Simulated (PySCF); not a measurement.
# C4H8O4Ta (charge +3): what the fields show

```xyz
17

Ta    0.0000    0.0000    0.0000
O     1.1954    1.0964    1.1034
C     1.9333    1.7699    1.8729
H     1.9992    1.4969    2.9415
H     2.5031    2.6206    1.4570
O    -1.1954   -1.0964    1.1034
C    -1.9333   -1.7699    1.8729
H    -1.9992   -1.4969    2.9415
H    -2.5031   -2.6206    1.4570
O     1.1954   -1.0964   -1.1034
C     1.9333   -1.7699   -1.8729
H     2.5031   -2.6206   -1.4570
H     1.9992   -1.4969   -2.9415
O    -1.1954    1.0964   -1.1034
C    -1.9333    1.7699   -1.8729
H    -2.5031    2.6206   -1.4570
H    -1.9992    1.4969   -2.9415
```

Core potentials replace the inner electrons of Ta.

The calculation used RKS B3LYP, Ta def2-SVP with ECP60, O def2-SVP, C def2-SVP, H def2-SVP; non-relativistic Hamiltonian with scalar-relativistic core potentials where named; density fitting (PySCF 2.14.0).

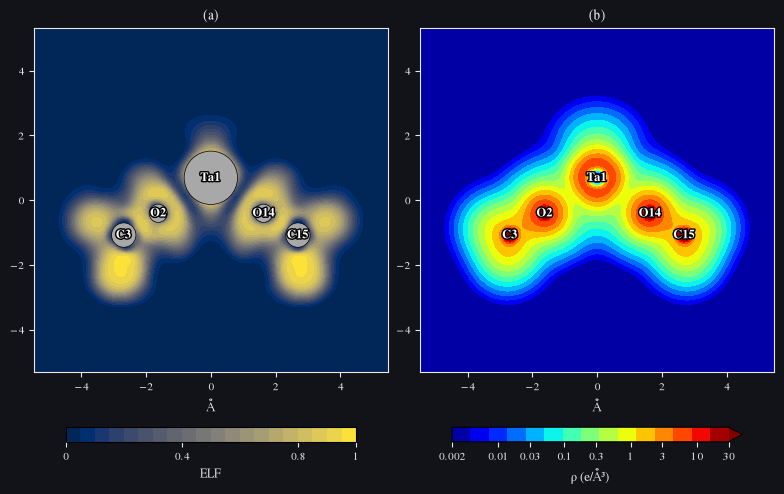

Figure 1. (a) ELF; (b) electron density on the plane of atoms O2, Ta1 and O14. Grey discs cover the atomic cores in the ELF map.

**Interpret the plot.**

The section cuts through Ta, O and C sites.
C–O (1.26 Å): ρ at the midpoint is about 2.9 e/Å³; the ELF peaks at about 0.90 between the atoms; a polar covalent bond.
Ta–O (1.96 Å): ρ at the midpoint is about 0.76 e/Å³; the ELF peaks at about 0.80 in the valence shell of O, 0.5 Å from its nucleus, and drops to about 0.15 between the two atoms.

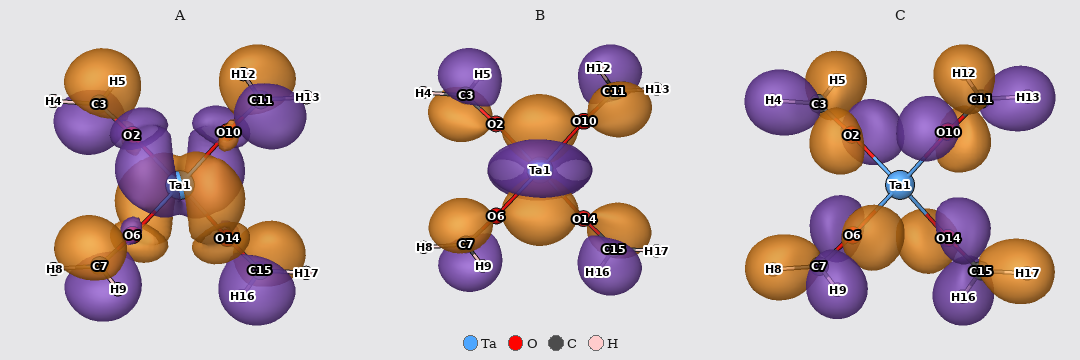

Figure 2. Three frontier orbitals at ±0.08 Å⁻³ᐟ² (orange and purple are the two phases), in no order.

**Order the three orbitals by energy and name them.**

C is the HOMO−1 (−21.66 eV). Its weight (Hirshfeld) is mainly on O2 (about 10 %), O14 (about 10 %), O6 (about 10 %) and O10 (about 10 %). B is the HOMO (−18.04 eV). It lies mainly on Ta1 (about 50 %), C3 (about 10 %), C15 (about 10 %), C7 (about 10 %) and C11 (about 10 %). A is the LUMO (−15.89 eV). By Hirshfeld shares it lies mainly on Ta1 (about 35 %), C3 (about 10 %), C15 (about 10 %), C7 (about 10 %) and C11 (about 10 %).

**What is the HOMO–LUMO gap?**

2.15 eV between the orbital energies.

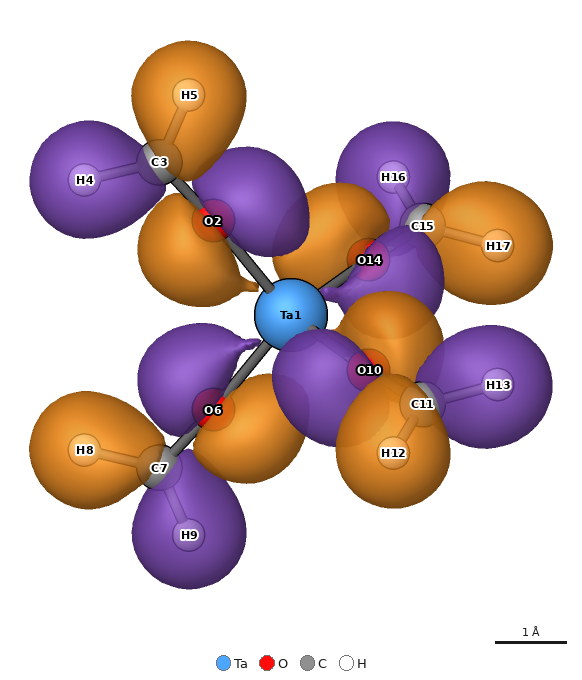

Figure 3. The HOMO−1 at ±0.06 Å⁻³ᐟ² (orange and purple are the two phases), seen from one side.

**Where does this orbital lie, and at what energy?**

It lies mainly on O2 (about 10 %), O14 (about 10 %), O6 (about 10 %) and O10 (about 10 %). Its energy is −21.66 eV.

The PySCF run behind this (17 atoms in its input) took 30 s on 4 threads of Intel Xeon 6975P-C (Granite Rapids). The host was shared with other jobs, which can slow a run.
